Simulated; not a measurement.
A series of calculations on CH6BFO

## 1. Relaxation

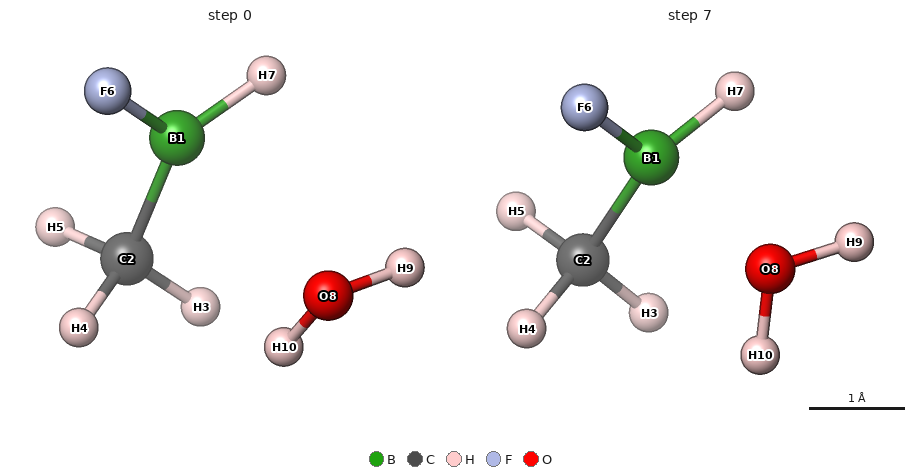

The structure of CH6BFO before (left) and after (right) a relaxation, at one scale.

Style: ball-and-stick. Shown at a tilt.

The run was meant to prepare an end point of a later path (reaction) calculation, from a guessed geometry; whether the relaxed structure still is that end point isn't judged here.

Theory: RKS B3LYP/6-31G* in the program. Set-up: no spin polarisation; force threshold 0.03 eV/Å; at most 50 steps.

What changed between the two?

O8 moves most after the best rigid fit: 0.36 Å. By element the largest moves are O 0.36 Å, H 0.29 Å, F 0.27 Å, B 0.27 Å, C 0.07 Å. Some distances before and after: B1–O8 2.605 → 1.994 Å, B1–F6 1.331 → 1.352 Å, O8–H10 0.986 → 0.971 Å, B1–H7 1.201 → 1.208 Å. Among the angles between lasting bonds that change: C2–B1–H7 123.4° → 120.7°. Over 7 geometry steps the energy falls by 0.137 eV. The largest force component goes from 0.73 to 0.017 eV/Å.

## 2. Relaxation

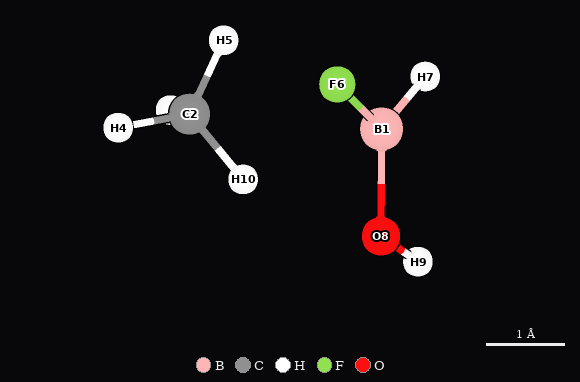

Starting structure of CH6BFO. Style: ball-and-stick. Shown at a tilt.

The run was meant to prepare an end point of a later path (reaction) calculation, from a guessed geometry; whether the relaxed structure still is that end point isn't judged here.

These are results of RKS B3LYP/6-31G*, not measurements.

The input:
```yaml
crystal:
  periodic: [false, false, false]
  atoms:
    - { symbol: B, position_ang: [0.017427, -0.446174, -0.442761] }
    - { symbol: C, position_ang: [-0.046137, -0.154961, 2.358169] }
    - { symbol: H, position_ang: [-0.879329, -0.088397, 3.063612] }
    - { symbol: H, position_ang: [0.884321, -0.296004, 2.916319] }
    - { symbol: H, position_ang: [0.019212, 0.774888, 1.791437] }
    - { symbol: F, position_ang: [1.204667, 0.142721, -0.443085] }
    - { symbol: H, position_ang: [-0.968931, 0.209222, -0.592143] }
    - { symbol: O, position_ang: [-0.00617, -1.823893, -0.363333] }
    - { symbol: H, position_ang: [-0.91096, -2.163502, -0.412921] }
    - { symbol: H, position_ang: [-0.192401, -1.0203, 1.696406] }
basis:
  gaussian: { orbitals: "6-31G*" }
hamiltonian:
  xc: b3lyp
relax:
  f_tol: 0.03
  max_steps: 50
```

Launched with:
```bash
dft run input.yaml --threads 1 --pin off --max-ram 2048MiB --backend cpu --events-out ev --progress --plain --runs-dir out
```

Q: Predict the outcome.

A: After 40 accepted moves (45 points after the start) the energy has fallen by 5.28 kcal/mol. Largest force component: 0.95 eV/Å at the start, 0.018 eV/Å at the end. The line search rejected the trial steps at points 10, 13, 18, 38, 44 of the run, counted from 0. The forces were under the threshold at step 11 (counted from 0), but the run went on from there. The largest move after the best rigid fit is that of H10, 1.87 Å. By element the largest moves are H 1.87 Å, O 1.16 Å, C 0.92 Å, B 0.79 Å, F 0.65 Å. Among the contacts that change: B1–O8 1.380 → 1.351 Å, C2–H10 1.099 → 1.094 Å, B1–F6 1.325 → 1.331 Å.

The structure at the end:

```xyz
10

B    -0.2534   -0.6625   -1.1497
C     0.1342    0.0262    3.2414
H    -0.6282    0.7755    3.4724
H     1.0570    0.2727    3.7737
H     0.3255    0.0157    2.1659
F     0.6138   -0.0996   -0.3122
H    -1.1837   -0.0194   -1.5401
O    -0.0257   -1.9428   -1.5169
H    -0.7017   -2.2731   -2.1247
H    -0.2162   -0.9590    3.5619
```

After the run, drawn alike:

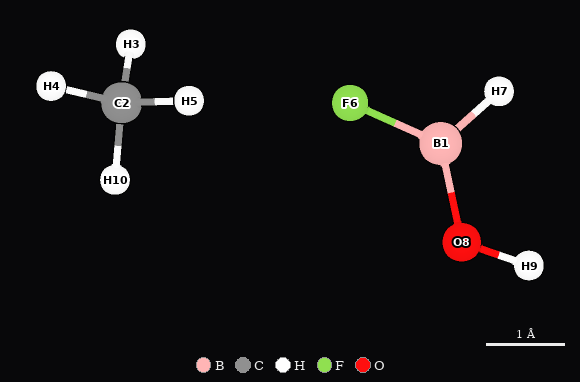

Limits of the set-up: the start holds two separate molecules, 2.2 Å apart at their closest, whose relative position is a soft coordinate and is computed without a dispersion correction.

## 3. Path

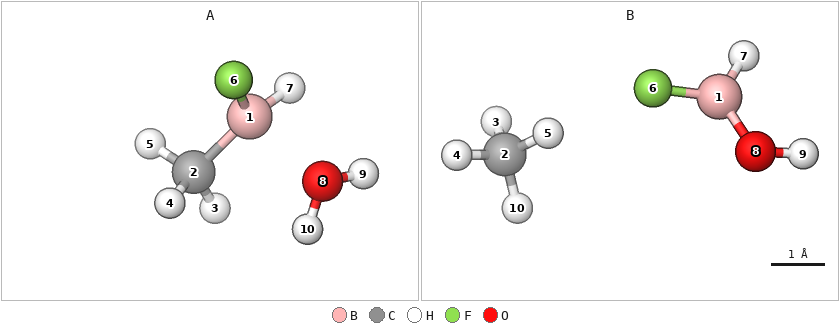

The two relaxed end points of a path for CH6BFO. A ball-and-stick model, seen at a tilt.

The calculation used RKS B3LYP/6-31G*.

Run with 7 movable images; climbing image; force threshold 0.05 eV/Å; iteration limit 60.

Start:
```xyz
10

B     0.0491   -0.0230    0.2942
C     0.0378    0.2675    1.8549
H    -0.8759   -0.0777    2.3571
H     0.9071   -0.1608    2.3731
H     0.0840    1.3541    2.0181
F     1.2248    0.0951   -0.3623
H    -0.9427    0.1540   -0.3724
O    -0.1364   -2.0079    0.2982
H    -1.0019   -2.1716   -0.1106
H    -0.2241   -2.2962    1.2214
```

End:
```xyz
10

B    -0.3610   -0.7396   -1.1305
C     0.2420    0.1106    3.2076
H    -0.5272    0.8479    3.4546
H     1.1848    0.3989    3.6804
H     0.3757    0.0677    2.1243
F     0.5341   -0.1261   -0.3607
H    -1.3281   -0.1345   -1.4909
O    -0.1182   -2.0257   -1.4668
H    -0.8166   -2.3941   -2.0256
H    -0.0637   -0.8715    3.5793
```

Question: What barrier does the band find between them, and by what path?

Answer: Forward barrier 116.3 kJ/mol, backward barrier 269.5 kJ/mol, with image 1 at the top; the reaction energy is −153.2 kJ/mol. Breaking: B1–C2 (1.59 → 1.80 at the top → 4.46 Å), O8–H10 (0.97 → 1.23 at the top → 5.18 Å). Forming: B1–O8 (1.99 → 1.59 at the top → 1.35 Å), C2–H10 (2.65 → 1.41 at the top → 1.09 Å). The band converged in 28 iterations, with a climbing image at the top. At the top, the vibrational analysis gives one imaginary mode (1455i cm⁻¹), as a transition state must have.

Energies of the converged images:

| image | path (Å) | E (kJ/mol) |
| --- | --- | --- |
| 0 | 0.00 | 0.0 |
| 1 | 1.31 | 116.3 |
| 2 | 2.11 | -77.2 |
| 3 | 2.90 | -140.5 |
| 4 | 3.70 | -150.5 |
| 5 | 4.49 | -151.7 |
| 6 | 5.29 | -152.2 |
| 7 | 6.08 | -152.8 |
| 8 | 6.88 | -153.2 |

The geometry at the top of the path:

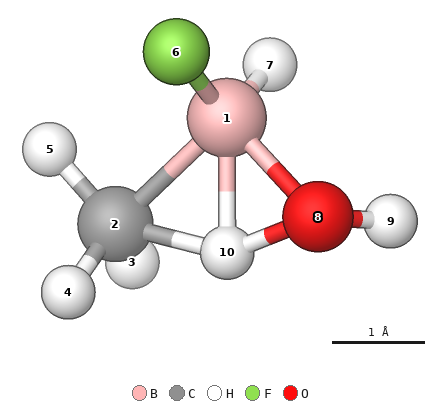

Cost: 6.6 min on 1 thread of Arm Neoverse V2, with other jobs on the host, peak memory 0.14 GiB.
